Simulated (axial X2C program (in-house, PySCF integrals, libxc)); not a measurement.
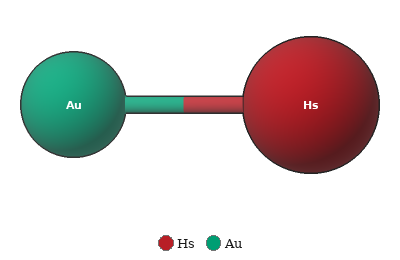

**Figure 1.** The molecule at the reference distance of 2.560 Å.

# Relativistic diatomic calculation for HsAu

HsAu, single determinant with M_S = 3/2 and |Λ| = 1 (not the lowest found). Computed at this level: PBE0, spin-free X2C-1e, Hs dyall-cv3z, Au dyall-cv3z (cores contracted) (axial X2C program (in-house, PySCF integrals, libxc)).

### The input
```
{"zs": [108, 79], "q": 0, "bas": ["dyall-cv3z", "dyall-cv3z"], "levels": ["PBE0", "HF", "TPSSh", "PW91", "BHandHLYP"], "cc": true, "r0": 2.58, "thr": -2.0, "nmax": 140}
```

The line is the task of a batch: nuclear charges, charge, bases, the levels to run, a first guess of the distance and further settings. This report covers PBE0 without spin-orbit coupling. The log is that of the reference distance 2.56 Å.

Launched within a batch (the task file carries these settings):
```bash
python <driver script> task.json out
```

### Log
```
spin-free X2C-1e  PBE0
basis functions 399  fitting functions 1793  grid points 5802
iter        total energy     max residual
   1     -61627.782141314     3.50e+01
   2     -61630.225145388     1.16e-02
   3     -61630.212822110     2.30e-02
   4     -61630.230111511     3.39e-03
   5     -61630.230321717     1.55e-03
   6     -61630.230434976     1.42e-04
   7     -61630.230436334     8.54e-05
   8     -61630.230436584     3.61e-05
   9     -61630.230436699     2.43e-05
  10     -61630.230436745     6.05e-06
  11     -61630.230436752     2.46e-06
  12     -61630.230436753     1.03e-06
converged
one-electron -87028.08227081  Coulomb 24669.28982687  exact exchange -254.14097055  xc functional -780.94544553  nuclear repulsion 1763.64842327
```

### The points of the curve

```tsv
R (Å)	E (hartree)	dipole (D; origin at the first atom, positive when the second is positive)	highest filled (eV)	lowest empty (eV)
2.227	−61630.196815	−0.42	−5.07	−3.00
2.330	−61630.217873	−0.38	−5.17	−3.17
2.406	−61630.226024	−0.38	−5.24	−3.28
2.483	−61630.229762	−0.40	−5.30	−3.38
2.560	−61630.230437	−0.43	−5.35	−3.47
2.650	−61630.228724	−0.49	−5.40	−3.56
2.739	−61630.225388	−0.54	−5.44	−3.64
2.854	−61630.220003	−0.60	−5.46	−3.72
2.995	−61630.213085	−0.64	−5.46	−3.81
```

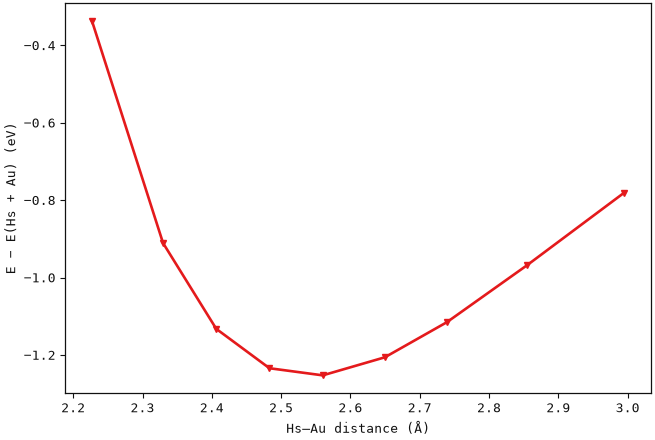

**Figure 2.** Energy at 9 bond lengths, for one set of occupations held fixed; the line joins the points. A polynomial of degree 6 through 9 points gives rₑ = 2.543 Å, ωₑ = 156.3 cm⁻¹, ωₑxₑ = 0.53 cm⁻¹ and Bₑ = 0.02290 cm⁻¹. The minimum lies 1.25 eV below Hs + Au, each computed as one determinant at the same level.

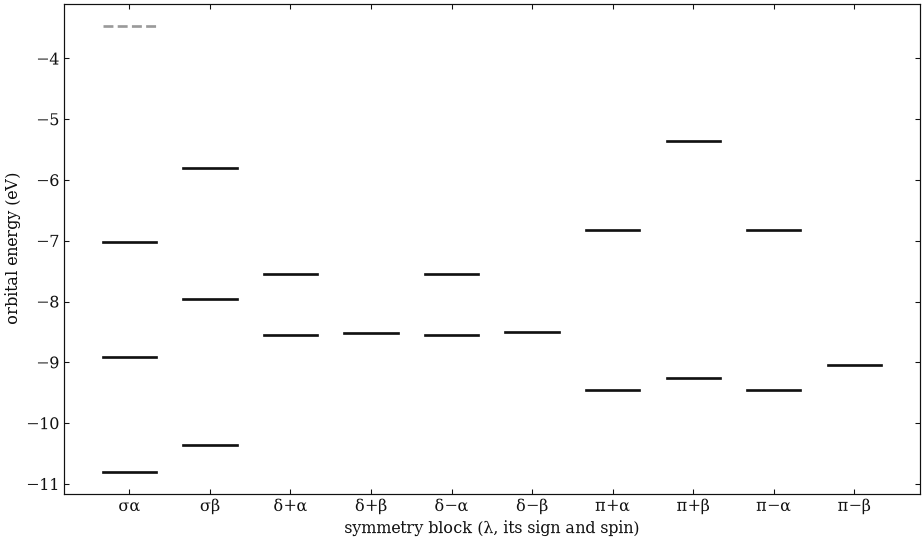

**Figure 3.** Orbital energies near the frontier at 2.56 Å, filled (solid) and empty (dashed); a label such as π−α means λ = −1 and α spin. The highest filled orbital (π+β; 84 % Hs d, 9 % Au d) lies at −5.35 eV, the lowest empty one (σα; 30 % Hs p, 28 % Au s) at −3.47 eV.

### Key numbers

- outcome: converged
- bond length rₑ: 2.543 Å
- ωₑ: 156.3 cm⁻¹
- energy at the minimum: −61630.23050 hartree
- depth below the fragments: 1.25 eV
- largest ⟨S²⟩ along the curve: 4.38
- hardware: 2 threads of Intel Xeon @ 2.90GHz (Ice Lake), 192 GiB of memory available, shared host
- wall time: 32 s (CPU time 64 s)
- peak memory: 3.3 GiB

### Notes

⟨S²⟩ reaches 4.38 where a pure state of this multiplicity has 3.75, so the determinant is spin-contaminated.
